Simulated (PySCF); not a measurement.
Run report: C3H4N2 (charge +1), geometry relaxation

C3H4N2, charge +1, multiplicity 2, SMILES [CH]1C=[NH+]C=N1, computed with PBE0-D3(BJ)/def2-SVP geometry optimisation, gas phase (PySCF 2.14.0).

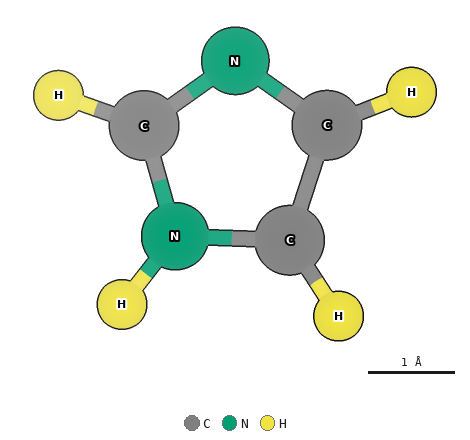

Figure 1. The starting structure (ball-and-stick view, seen at a tilt). Bond lengths as drawn: C–C 1.42 Å, C–H 1.08 Å, C–N 1.31 to 1.36 Å and H–N 1.02 Å.

Input file:
```
{"job": {"xc": "PBE0", "basis": "def2-SVP", "d3": "d3bj", "grid": 1, "kind": "geom"}, "charge": 1, "multiplicity": 2}
C     -0.796474    -0.962175     0.035817
C     -0.850859     0.421845    -0.279024
N      0.395801     0.890381    -0.099500
C      1.198231    -0.169279     0.191091
N      0.457417    -1.247276     0.324521
H     -1.609655    -1.657102     0.153261
H     -1.714085     1.039583    -0.456670
H      0.702767     1.844747    -0.263049
H      2.269436    -0.136220     0.293266
```

The first line tells a small driver script what to run in PySCF; the rest is the geometry in Å.

Machine: 1 CPU thread, shared host.

Command:
```bash
OMP_NUM_THREADS=1 python <driver script> task.json out
```

Log:
```
step   0  E = -225.47747878  max force = 0.040248
step   1  E = -225.48157105  max force = 0.016529
step   2  E = -225.48311286  max force = 0.003146
step   3  E = -225.48326327  max force = 0.002877
step   4  E = -225.48328865  max force = 0.000388
step   5  E = -225.48328922  max force = 0.000092
optimisation converged
```

Trajectory as extended XYZ (Å, eV, eV/Å), 6 frames, from step=0 to step=5:
```
9
Properties=species:S:1:pos:R:3:forces:R:3 step=0 energy=-6135.55471
C    -0.7965   -0.9622    0.0358    1.3554  -0.2921   0.2953
C    -0.8509    0.4219   -0.2790    0.0857   1.1200   0.3113
N     0.3958    0.8904   -0.0995   -0.3851   0.7506  -0.6957
C     1.1982   -0.1693    0.1911   -0.7698  -0.0300   0.1711
N     0.4574   -1.2473    0.3245   -0.0679  -2.0696   0.2717
H    -1.6097   -1.6571    0.1533   -0.4897  -0.4122  -0.0651
H    -1.7141    1.0396   -0.4567   -0.3623   0.5134  -0.2803
H     0.7028    1.8447   -0.2631   -0.0014   0.2431  -0.0340
H     2.2694   -0.1362    0.2933    0.6353   0.1769   0.0257
9
Properties=species:S:1:pos:R:3:forces:R:3 step=1 energy=-6135.66607
C    -0.7306   -0.8669    0.5162   -0.8499  -0.0589  -0.0730
C    -0.8212    0.5494    0.1172    0.0316  -0.6507  -0.1281
N     0.3702    0.8029   -0.4057    0.3019  -0.1914   0.1695
C     1.1243   -0.3574   -0.3091    0.6358   0.0990  -0.0155
N     0.4479   -1.3758    0.2223    0.0405   0.7920  -0.0874
H    -1.5501   -1.4714    0.9189    0.0365   0.0961   0.1034
H    -1.6506    1.2596    0.0996   -0.0263  -0.0141   0.2186
H     0.7040    1.7034   -0.7501   -0.0045  -0.0003  -0.1017
H     2.1860   -0.3714   -0.5871   -0.1656  -0.0718  -0.0858
9
Properties=species:S:1:pos:R:3:forces:R:3 step=2 energy=-6135.70802
C    -0.7906   -0.9560    0.2026   -0.1164   0.1618   0.0554
C    -0.8646    0.4643   -0.1397   -0.1330   0.0215   0.1491
N     0.4031    0.8633   -0.2174   -0.0191  -0.1245  -0.0748
C     1.1977   -0.2391    0.0392    0.0477  -0.0635  -0.0467
N     0.4694   -1.3250    0.3034    0.1375   0.0731  -0.0696
H    -1.6402   -1.6226    0.3861    0.0722   0.0167  -0.0500
H    -1.7259    1.1282   -0.2673    0.0806  -0.0590  -0.0589
H     0.7308    1.8012   -0.4555   -0.0066  -0.0244   0.0368
H     2.2912   -0.1971   -0.0059   -0.0629  -0.0016   0.0588
9
Properties=species:S:1:pos:R:3:forces:R:3 step=3 energy=-6135.71212
C    -0.7904   -0.9233    0.3069    0.1479  -0.0402  -0.0366
C    -0.8627    0.4878   -0.0502    0.0897   0.0806  -0.0281
N     0.4012    0.8450   -0.2791   -0.0916   0.0467  -0.0121
C     1.1924   -0.2687   -0.0771   -0.0818  -0.0259   0.0383
N     0.4662   -1.3271    0.2738   -0.0519  -0.0822   0.0307
H    -1.6288   -1.5768    0.5595   -0.0195  -0.0059   0.0175
H    -1.7133    1.1668   -0.1364   -0.0141   0.0167   0.0011
H     0.7275    1.7719   -0.5554   -0.0054   0.0072   0.0029
H     2.2787   -0.2495   -0.1935    0.0267   0.0031  -0.0137
9
Properties=species:S:1:pos:R:3:forces:R:3 step=4 energy=-6135.71281
C    -0.7906   -0.9264    0.2935   -0.0199  -0.0060   0.0002
C    -0.8616    0.4880   -0.0605   -0.0009  -0.0174  -0.0010
N     0.4022    0.8458   -0.2731    0.0114   0.0073   0.0030
C     1.1918   -0.2700   -0.0638    0.0079  -0.0033  -0.0030
N     0.4645   -1.3315    0.2757    0.0025   0.0113  -0.0001
H    -1.6328   -1.5781    0.5407   -0.0039   0.0016  -0.0005
H    -1.7132    1.1654   -0.1542   -0.0008   0.0054   0.0042
H     0.7321    1.7743   -0.5402    0.0001   0.0010  -0.0026
H     2.2795   -0.2485   -0.1728    0.0036   0.0001  -0.0001
9
Properties=species:S:1:pos:R:3:forces:R:3 step=5 energy=-6135.71282
C    -0.7923   -0.9250    0.2945   -0.0035  -0.0004  -0.0045
C    -0.8606    0.4895   -0.0592    0.0002   0.0012   0.0009
N     0.4038    0.8452   -0.2736   -0.0018  -0.0026   0.0018
C     1.1914   -0.2724   -0.0657    0.0047  -0.0004   0.0005
N     0.4622   -1.3322    0.2750   -0.0017   0.0036  -0.0002
H    -1.6359   -1.5750    0.5421    0.0002   0.0012   0.0010
H    -1.7106    1.1695   -0.1498    0.0018  -0.0004   0.0010
H     0.7347    1.7729   -0.5419    0.0010   0.0000   0.0000
H     2.2792   -0.2528   -0.1758   -0.0009  -0.0022  -0.0006
```

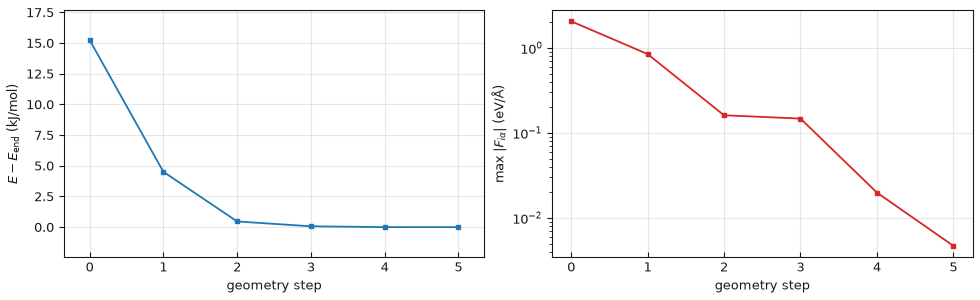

Figure 2. Progress of the relaxation, step by step (steps are counted from 0).

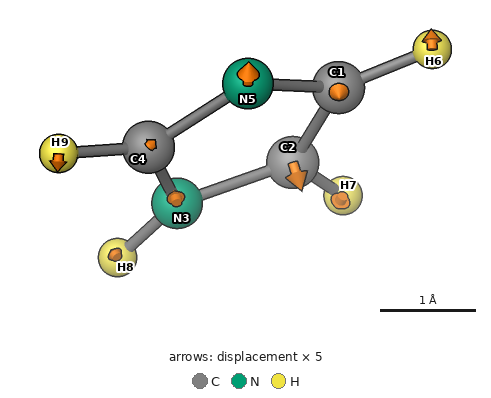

Figure 3. The starting structure with the displacements as orange arrows, magnified 5 times (ball-and-stick view, seen at a tilt). The two geometries are laid on each other by the best rigid fit. The largest move after the best rigid fit is that of C2, 0.067 Å. By element the largest moves are C 0.067 Å, N 0.062 Å, H 0.050 Å. Distances before and after: C1–C2 1.420 → 1.460 Å, N3–C4 1.361 → 1.383 Å, C1–H6 1.076 → 1.093 Å, C4–N5 1.315 → 1.331 Å. Among the angles that change: C1–N5–C4 109.7° → 106.2°, N3–C4–H9 125.7° → 122.5°, C2–C1–N5 107.2° → 109.9°. Over 5 geometry steps the energy falls by 15.3 kJ/mol. The largest force component goes from 2.1 to 0.0047 eV/Å. (Atoms are counted from 1 in the order of the input.)

Key numbers:

```tsv
quantity	value
outcome	converged
total energy	−225.483289 hartree
⟨S²⟩	0.769
point group	Cs
wall time	19 s
peak memory	0.39 GiB
```

Hardware used: one thread of AMD EPYC 7R43. The machine was shared with other jobs.
